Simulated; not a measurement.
# How many bands does the GW gap of CF/CF (chair bilayer) need?

Aim: see how the G0W0 gap of CF/CF (chair bilayer) on PBEsol moves with empty bands and screening cutoff, and what each rung costs.

Program: an electronic-structure code. Level of theory: G0W0 on PBEsol, plane waves, PAW; PAW set soft_1. Results are calculated unless marked as measured.

## Step 1: The structure

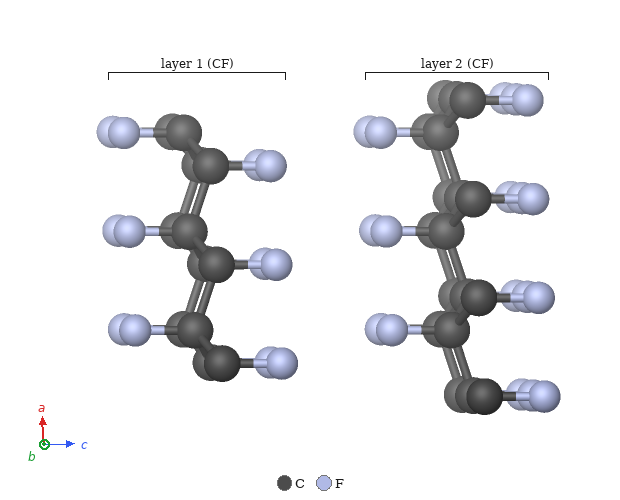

The cell as given, from the side, with the c axis across the page (carbon dark grey, fluorine light blue). 3×2×1 cells are drawn. Some periodic images of atoms are drawn too.

The cell holds 8 atoms: 4 C and 4 F. Its edges and angles: a = 2.578 Å, b = 2.578 Å, c = 41.400 Å, α = 90.0°, β = 90.0°, γ = 120.0°. Regions: layer 1 (CF), 4 atoms (2 C and 2 F); layer 2 (CF), 4 atoms (2 C and 2 F). Vacuum lies along c.

The structure was relaxed with PBEsol-D3(BJ). The runs that relaxed it are not among those shown. The Coulomb interaction is cut off across the vacuum.

## Step 2: 88 empty bands, screening to 30 eV

G0W0 replaces the xc potential by the self-energy, built once from these orbitals. Only a window of levels is corrected, while the sums run over the empty bands that the input names. This step takes PAW set soft_1 files.

File input.yaml:

```yaml
crystal:
  lattice:
    - [2.5775026077, 0.0, 0.0]
    - [-1.2887513039, 2.2321827366, 0.0]
    - [0.0, 0.0, 41.4]
  atoms:
    - { symbol: C, position: [0.3333333333, 0.6666666667, 0.4351202145] }
    - { symbol: C, position: [0.6666666667, 0.3333333333, 0.4232060469] }
    - { symbol: F, position: [0.3333333333, 0.6666666667, 0.4680480167] }
    - { symbol: F, position: [0.6666666667, 0.3333333333, 0.3902709276] }
    - { symbol: C, position: [0.0, 0.0, 0.5767939235] }
    - { symbol: C, position: [0.6666666667, 0.3333333333, 0.5648797489] }
    - { symbol: F, position: [0.0, 0.0, 0.6097290724] }
    - { symbol: F, position: [0.6666666667, 0.3333333333, 0.5319521638] }
  periodic: [true, true, false]
kpoints:
  mp_grid: { grid: [6, 6, 1] }
hamiltonian:
  xc: pbesol
  pseudopotentials: { kind: paw, paw: { folder: soft_1 }, xc_functional: pbe }
scf:
  occupations: { method: fixed }
gw:
  n_empty_bands: 88
  ecut_chi: 30
  qp_bands: [v2, c2]
  qp_kpoints: band_edges
  screening: { model: contour_deformation }
```

On the command line:

```console
$ dft run input.yaml --threads 4 --pin off --max-ram 17510MiB --backend cpu --events-out ev --progress --plain --runs-dir out
```

Numbers of over 12 decimals in the logs are rounded to 6 here.

Log:

```text
Engine: dft, aarch64-unknown-linux-gnu
Pseudopotentials: kind: paw
Pseudopotential: C, paw, valence charge 4, recommended cutoff 420 eV (normal), soft_1/C.paw
Pseudopotential: F, paw, valence charge 7, recommended cutoff 420 eV (normal), soft_1/F.paw
Functional definition: PBEsol
  exchange = pbesol_x
  correlation = pbesol_c
Crystal: 8 atoms, lattice volume = 238.193 Å³
Basis set: ecut = 420 eV, 4765 PW (Γ)
Bands: 30, of which v1, the nominal top of the filled ones, is band 22 counted from 1 (21 counted from 0)
Symmetry: 6 space group operations
Space group: P3m1 (ITA 156), of the structure as read, at distance tolerance 6.2e-5 Å
k-points: 7 of 36 (time reversal used)
Non-local potential: C, projectors of the file, l = 0: 2, l = 1: 2, l = 2: 1
Non-local potential: F, projectors of the file, l = 0: 2, l = 1: 2, l = 2: 1
PAW form: soft (Blöchl's): semilocal exchange-correlation on the pseudo side does not see the compensation charge
PAW frozen core: C, regenerated for the run's functional, and the local potential with it (the file was generated under x = pbe(κ = 0.804, μ = 0.219515), c = pbe(β = 0.066725))
PAW frozen core: F, regenerated for the run's functional, and the local potential with it (the file was generated under x = pbe(κ = 0.804, μ = 0.219515), c = pbe(β = 0.066725))
PAW one-centre angular grid: C, 110 points (default); XC on 64 Gauss nodes
PAW one-centre angular grid: F, 110 points (default); XC on 64 Gauss nodes
Initial density: superposition of atomic densities (neutral atoms: chi_scale 0, normalization atom)
Initial wavefunctions: pseudopotential atomic-orbital guess
Functional: x = pbesol(κ = 0.804, μ = 0.123457), c = pbesol(β = 0.046)
SCF iter   1: F=—  HF=-4186.006188 eV  |F-HF|=—  |Δ(HF+E_count)|=         —  Δρ=6.63e-2  dr2=4.54e0  ethr=3.10e-3  ⟨swp⟩=6.3  Hψ=1149  notcnv=0  defer=40
preconditioner: auto → Resta (q_TF=auto, 2.059 Å⁻¹)  ε∞=1.7  [insulator: Δε(μ)=3.556 eV  Ē_g=18.966 eV  n_scr=26 (ndim 8)  ℏωp=16.0 eV  f_vac=0.715  ε∞_Penn≈1.7  vacuum switching on, ρ_ref=2.6e-2 e/Å³]
SCF iter   2: F=—  HF=-4184.763242 eV  |F-HF|=—  |Δ(HF+E_count)|=    1.24e0  Δρ=3.06e-2  dr2=8.12e-1  ethr=3.10e-3  ⟨swp⟩=2.3  Hψ=439  notcnv=0  defer=40
SCF iter   3: F=—  HF=-4184.599487 eV  |F-HF|=—  |Δ(HF+E_count)|=   1.64e-1  Δρ=1.23e-2  dr2=2.45e-1  ethr=1.85e-3  ⟨swp⟩=3.6  Hψ=454  notcnv=0  defer=40
SCF iter   4: F=—  HF=-4184.542638 eV  |F-HF|=—  |Δ(HF+E_count)|=   5.68e-2  Δρ=1.74e-3  dr2=2.79e-3  ethr=5.58e-4  ⟨swp⟩=2.9  Hψ=439  notcnv=0  defer=41
SCF iter   5: F=—  HF=-4184.542900 eV  |F-HF|=—  |Δ(HF+E_count)|=   2.62e-4  Δρ=2.21e-4  dr2=4.01e-5  ethr=6.34e-6  ⟨swp⟩=3.6  Hψ=500  notcnv=0  defer=42
SCF iter   6: F=—  HF=-4184.542920 eV  |F-HF|=—  |Δ(HF+E_count)|=   2.06e-5  Δρ=4.88e-5  dr2=3.20e-6  ethr=9.12e-8  ⟨swp⟩=3.6  Hψ=491  notcnv=0  defer=41
SCF iter   7: F=—  HF=-4184.542924 eV  |F-HF|=—  |Δ(HF+E_count)|=   3.99e-6  Δρ=4.37e-5  dr2=6.38e-6  ethr=7.28e-9  ⟨swp⟩=3.1  Hψ=429  notcnv=0  defer=42
SCF iter   8: F=-4184.542923 eV  HF=-4184.542923 eV  |F-HF|=7.51e-9  |Δ(HF+E_count)|=   1.21e-6  Δρ=5.40e-6  dr2=3.02e-8  ethr=2.27e-10  ⟨swp⟩=18.6  Hψ=1616  notcnv=0
SCF 1 converged in 8 iterations: F = -4184.542923 eV  dr2 = 3.02e-8
  greatest PAW one-centre occupation: 0.933 electrons in one spin orbital (limit 2), on the F atom at site 2 (counted from 0), in its partial waves of l = 0
NSCF: frozen V_eff on 7 k-points
G₀W₀ screening: q 1/7
[... further progress lines ...]
SCF converged after 8 iterations
Free energy (F): -4184.542923 eV
Harris-Foulkes:  -4184.542923 eV  (|F-HF|=7.51e-9)
Internal energy: -4184.542923 eV  (E = F + TS)
E sigma→0 (E₀):  -4184.542923 eV
Fermi energy:    -7.568202 eV
--- Per-component energies (eV) ---
  E_band       = -765.978772
  E_kinetic    = 1138.717773
  E_local      = -204678.581962  (includes V_loc(G=0)·N_el)
  E_nonlocal   = 441.829902
  E_hartree    = 101635.669552
  E_xc         = -487.863574
  E_vxc        = -619.634961  (∫ρ·V_xc dr)
  E_paw        = -1174.965894  (= ΣΔE_a)
  E_vpaw       = -319.651491  (= ΣTr[D̂ρ^β])
  E_aug_tail   = 0.002775  (compensation charges beyond the density's cutoff)
  E_ewald      = 98940.394332
  E_core_change = 0.254173  (= ΣΔE_core)
  E_smearing   = -0.000000  (= −TS)
  E_closure    = -0.000000  (closes the sum)
  Σ components = -4184.542923   (vs F -4184.542923, Δ=0.00e0)
--- Band table (eV; the first three rows and the last of 7) ---
  k-point 0: bands = [... 18 lower, -7.5759, -7.5759, -7.5682, -7.5682, -4.6154, -4.3300, -0.1938, -0.1849, ... 4 higher]
  k-point 1: bands = [... 18 lower, -9.0618, -9.0462, -8.1339, -8.1200, -3.5090, -3.2690, 0.0119 (0.0119°), 0.0894 (0.0893°), ... 4 higher]
  k-point 2: bands = [... 18 lower, -11.0712, -11.0103, -8.8266, -8.8019, -2.5180, -2.4592, 0.6434, 0.7877, ... 4 higher]
  k-point 6: bands = [... 18 lower, -11.3860, -11.3439, -10.7230, -10.7217, 1.3850, 1.4122, 1.4163, 1.4458, ... 4 higher]
  ° read free of the cell's end (the report's vacuum.weakly_bound_levels)
  °? not known for the slab's own: over its row's bound_up_to_ev there, or no deeper under its free states than its continued_xc_part_ev in size
--- G₀W₀: contour deformation, 5 samples at zero and on the imaginary axis and 2 off it, 36 q-points, 88 empty bands' worth ---
  eigenvalues of the whole cell's RPA ε∞ on this k-mesh (on a slab, of 1 + 4πα/V) = 1.1646, 1.6287, 1.6287; static W/v taken at q = 0 is 0.690215
  gw.qp_kpoints: band_edges: 4 of 7 stored k-points solved, in 1 pass; an edge of the gap read off the rows below is read off those points alone
    valence top: of the k-points left out ik 4 came nearest to being solved in a further pass, in band 22 (counted from 1, as in the quasiparticle table): it holds the edge there only if its correction is more favourable than any solved in that band by at least 1.594 eV; those differ by 0.912 eV
    conduction bottom: of the k-points left out ik 4 came nearest to being solved in a further pass, in band 23 (counted from 1, as in the quasiparticle table): it holds the edge there only if its correction is more favourable than any solved in that band by at least 2.572 eV; those differ by 0.212 eV
  `?` marks the rows in doubt; gw_qp.tsv's column doubts and the gw_qp event give each row's grounds
    ik  band        ε_KS         Σx   Σc(E_QP)       V_xc       Z   E_QP_lin       E_QP  E_QP is
     0    21     -7.5682   -25.6119     3.2255   -21.0445  0.8468    -8.9261    -8.9100  root
     0    22     -7.5682   -25.6119     3.2255   -21.0445  0.8468    -8.9261    -8.9100  root
     0    23     -4.6154   -11.0779    -3.3317   -16.7523  0.8587    -2.2149    -2.2727  root
     0    24     -4.3300   -11.5534    -3.3745   -17.3762  0.8561    -1.8110    -1.8817  root
     1    21     -8.1339   -26.8738     3.5478   -21.6362  0.8429    -9.8528    -9.8237  root
     1    22     -8.1200   -26.9259     3.5511   -21.6814  0.8429    -9.8425    -9.8133  root
     1    23     -3.5090   -11.4793    -3.4449   -17.4044  0.8546    -0.9482    -1.0287  root
     1    24     -3.2690   -11.7838    -3.5033   -17.8587  0.8524    -0.5969    -0.6975  root ?
     2    21     -8.8266   -28.5007     4.0077   -22.3758  0.8376   -11.0007   -10.9438  root
     2    22     -8.8019   -28.5760     4.0115   -22.4443  0.8378   -10.9791   -10.9223  root
     2    23     -2.5180   -10.3792    -3.6406   -16.5742  0.8522     0.1296     0.0363  root
     2    24     -2.4592   -10.3763    -3.6547   -16.6004  0.8518     0.2073     0.1102  root
     3    21     -9.0785   -28.9932     4.1668   -22.5745  0.8358   -11.3992   -11.3303  root
     3    22     -9.0493   -29.0755     4.1701   -22.6514  0.8359   -11.3721   -11.3034  root
     3    23     -2.2367    -8.8776    -3.7321   -15.1060  0.8537     0.3451     0.2596  root
     3    24     -2.2142    -8.8934    -3.7340   -15.1234  0.8535     0.3676     0.2818  root
```

Elapsed: 14 s, on 4 threads of Arm Neoverse V2, shared host; peak memory 0.81 GiB; 52 s of CPU time.

Reading the cycles: dr2 is the Hartree energy of the density residual (eV), the measure of convergence; HF is the Harris–Foulkes estimate of the energy, which meets the free energy F at convergence.

Numbers from this step:

```
bands summed                                 : 110
plane waves in the screening matrix          : 37
q-points in the mesh                         : 36
G0W0 gap on the mesh                         : 6.637 eV
k of the valence top                         : 0, 0, 0
k of the conduction bottom                   : 0, 0, 0
starting gap on the mesh                     : 2.953 eV
Z at the valence top                         : 0.8468
Z at the conduction bottom                   : 0.8587
least direct G0W0 gap on the computed points : 6.637 eV
```

The gap on the mesh goes from 2.95 eV to 6.64 eV, a correction of +3.68 eV. Between the two edge states, bare exchange in place of the xc potential would open the gap by 10.24 eV, and correlation takes back 6.56 eV.

## Step 3: 220 empty bands, screening to 55 eV

Bands and screening cutoff are moved together, since each hides the error of the other.

input.yaml, as its differences from that of step 2:

```diff
@@ -22,5 +22,6 @@
   occupations: { method: fixed }
+  convergence: { dr2_threshold: 1.0e-10 }
 gw:
-  n_empty_bands: 88
-  ecut_chi: 30
+  n_empty_bands: 220
+  ecut_chi: 55.0
   qp_bands: [v2, c2]
```

Log:

```text
[...]
Crystal: 8 atoms, lattice volume = 238.193 Å³
Basis set: ecut = 420 eV, 4765 PW (Γ)
Bands: 30, of which v1, the nominal top of the filled ones, is band 22 counted from 1 (21 counted from 0)
[... 1 set-up line as in the run before ...]
[...]
k-points: 7 of 36 (time reversal used)
[...]
SCF iter   1: F=—  HF=-4186.006188 eV  |F-HF|=—  |Δ(HF+E_count)|=         —  Δρ=6.63e-2  dr2=4.54e0  ethr=3.10e-3  ⟨swp⟩=6.3  Hψ=1149  notcnv=0  defer=40
[...]
SCF iter  11: F=-4184.542923 eV  HF=-4184.542923 eV  |F-HF|=1.18e-11  |Δ(HF+E_count)|=  4.64e-11  Δρ=2.16e-7  dr2=7.30e-11  ethr=1.00e-12  ⟨swp⟩=20.0  Hψ=1378  notcnv=0
SCF 1 converged in 11 iterations: F = -4184.542923 eV  dr2 = 7.30e-11
[...]
NSCF: frozen V_eff on 7 k-points
G₀W₀ screening: q 1/7
[... further progress lines ...]
SCF converged after 11 iterations
Free energy (F): -4184.542923 eV
[...]
Internal energy: -4184.542923 eV  (E = F + TS)
E sigma→0 (E₀):  -4184.542923 eV
Fermi energy:    -7.568251 eV
[...]
--- Band table (eV; the first three rows and the last of 7) ---
  k-point 0: bands = [... 18 lower, -7.5759, -7.5759, -7.5683, -7.5683, -4.6154, -4.3300, -0.1938, -0.1849, ... 4 higher]
  k-point 1: bands = [... 18 lower, -9.0618, -9.0463, -8.1340, -8.1200, -3.5091, -3.2691, 0.0119 (0.0119°), 0.0893 (0.0893°), ... 4 higher]
  k-point 2: bands = [... 18 lower, -11.0713, -11.0103, -8.8267, -8.8020, -2.5181, -2.4592, 0.6434, 0.7877, ... 4 higher]
  k-point 6: bands = [... 18 lower, -11.3861, -11.3440, -10.7230, -10.7218, 1.3849, 1.4121, 1.4163, 1.4458, ... 4 higher]
  ° read free of the cell's end (the report's vacuum.weakly_bound_levels)
[...]
0    21     -7.5683   -25.6118     3.3426   -21.0445  0.8321    -8.8061    -8.7930  root
     0    22     -7.5683   -25.6118     3.3426   -21.0445  0.8321    -8.8061    -8.7930  root
     0    23     -4.6154   -11.0779    -3.5868   -16.7523  0.8513    -2.4851    -2.5278  root
     0    24     -4.3300   -11.5534    -3.6249   -17.3762  0.8480    -2.0798    -2.1321  root
     1    21     -8.1340   -26.8738     3.7699   -21.6362  0.8276    -9.6227    -9.6016  root
     1    22     -8.1200   -26.9258     3.7764   -21.6814  0.8276    -9.6091    -9.5881  root
     1    23     -3.5091   -11.4793    -3.7061   -17.4044  0.8464    -1.2350    -1.2900  root
     1    24     -3.2691   -11.7838    -3.7619   -17.8587  0.8436    -0.8897    -0.9561  root
[...]
3    21     -9.0785   -28.9931     4.5438   -22.5745  0.8196   -10.9952   -10.9533  root
     3    22     -9.0494   -29.0755     4.5514   -22.6514  0.8196   -10.9638   -10.9222  root
     3    23     -2.2367    -8.8776    -4.1039   -15.1060  0.8456    -0.0619    -0.1122  root
     3    24     -2.2142    -8.8934    -4.1051   -15.1234  0.8454    -0.0387    -0.0893  root
```

It took 43 s on 4 threads; peak memory 1.7 GiB; 2.7 min of CPU time.

This step gave:

- bands summed: 242
- plane waves in the screening matrix: 249
- q-points in the mesh: 36
- G0W0 gap on the mesh: 6.265 eV
- k of the valence top: 0, 0, 0
- k of the conduction bottom: 0, 0, 0
- starting gap on the mesh: 2.953 eV
- Z at the valence top: 0.8321
- Z at the conduction bottom: 0.8513
- least direct G0W0 gap on the computed points: 6.265 eV

Against the run with 6×6×1 mesh, 88 empty bands, screening to 30 eV, PAW set soft_1 files, the gap moves by −0.37 eV.

## Step 4: The runs together

Times are wall times on 4 threads of Arm Neoverse V2, shared host, good to a factor of about two.

```csv
mesh,files,frequency,bands summed,cutoff (eV),start (eV),G0W0 (eV),time,host memory (GiB)
6×6×1,PAW set soft_1,contour deformation,110,30,2.953,6.637,14 s,0.81
6×6×1,PAW set soft_1,contour deformation,242,55,2.953,6.265,43 s,1.7
```

The parts of the quasiparticle energy at the two band edges (eV; QP = start + Σx + Σc − Vxc):

```csv
run,edge,start,Σx,Σc,Vxc,Z,QP
110 bands,valence top,-7.57,-25.61,3.23,-21.04,0.85,-8.91
110 bands,conduction bottom,-4.62,-11.08,-3.33,-16.75,0.86,-2.27
242 bands,valence top,-7.57,-25.61,3.34,-21.04,0.83,-8.79
242 bands,conduction bottom,-4.62,-11.08,-3.59,-16.75,0.85,-2.53
```

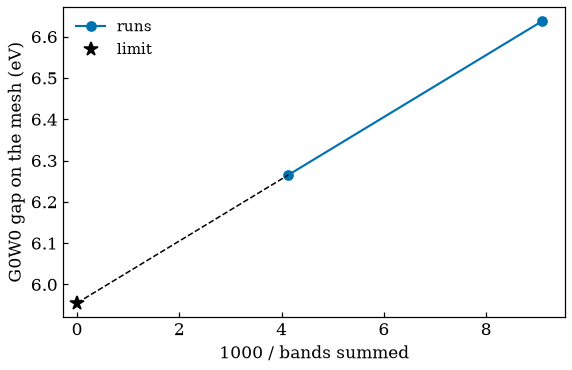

The gap against one over the number of bands; the dashed line carries the two highest rungs to the limit.

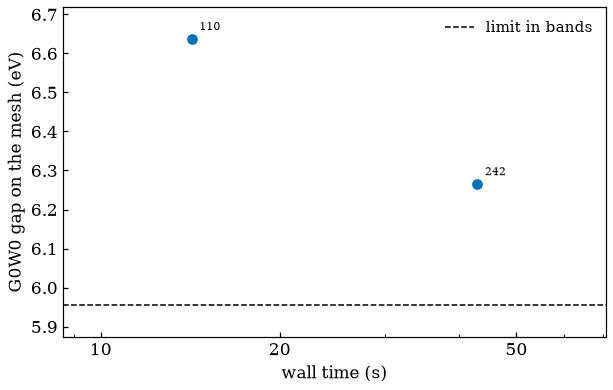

Result against wall time.

## Step 5: What came out

| Property | Result |
| --- | --- |
| 110 bands, 30 eV | 6.637 eV |
| 242 bands, 55 eV | 6.265 eV |
| estimated limit in bands and cutoff | 5.96 eV |
| mesh and start | 6×6×1, PBEsol |

In words: A line in one over the bands through the two rungs gives 5.96 eV, −0.31 eV from the top rung; with two points alone it is an unchecked estimate. The rungs stand 0.68 eV (110 bands) and 0.31 eV (242 bands) from it. From 110 to 242 bands the gap moves by −0.37 eV while the time grows 3.0-fold. Σc changes by +0.12 eV at the valence top and −0.26 eV at the conduction bottom, so the conduction edge carries most of the change. The mesh in the plane is coarse for a sheet; gap and any exciton binding can still move on denser ones.

[Paths, hosts, dates, memory and timing lines, banners, echoed tables and standing remarks are left out of the program output.]

[Logs are printed without paths, hosts, clocks, repeated set-up lines and the standing remarks that a program may print on its own settings, such as how far it seeks lower states.]

[Runs of the session that timed out or met a known fault of the program may be left out.]

[Cells called generated may have been cut or substituted from an entry of the Crystallography Open Database or the Materials Project.]

[Hosts, paths, dates, database ids (printed as entryN), source tags and the programs' standing remarks are cut or masked in the printed files.]
